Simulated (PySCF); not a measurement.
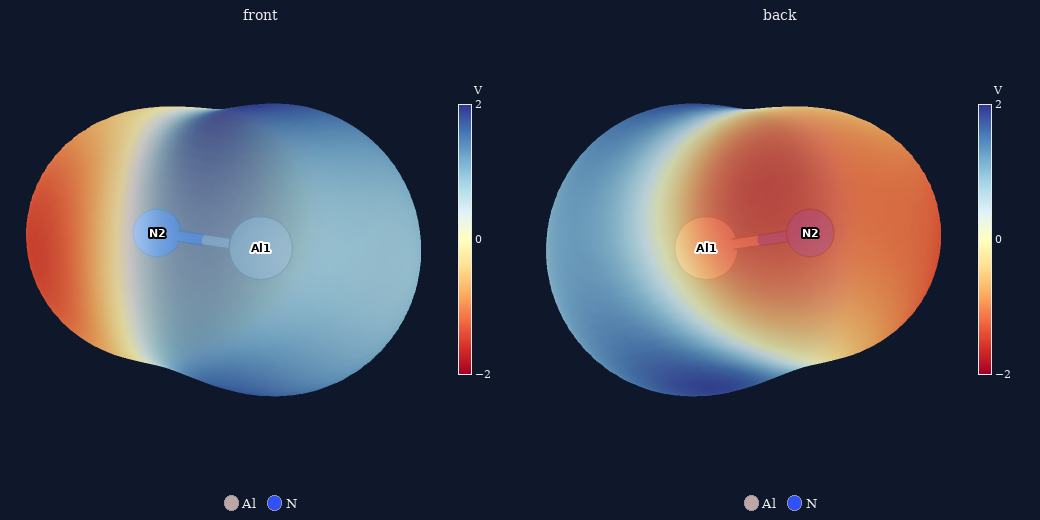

The picture shows: AlN (triplet). The molecular electrostatic potential painted on the density surface at 0.002 e/bohr³, seen from the front and from behind; red is negative and blue positive.

Theory: PySCF, PBE0/def2-TZVP, non-relativistic Hamiltonian with scalar-relativistic core potentials where named, at a bond length of 1.793 Å.

### Where is the surface potential most negative and most positive?

The most negative region (about −1.5 V) lies over N2, the most positive (about +1.9 V) over Al1. N2 is a likely acceptor of a hydrogen bond.
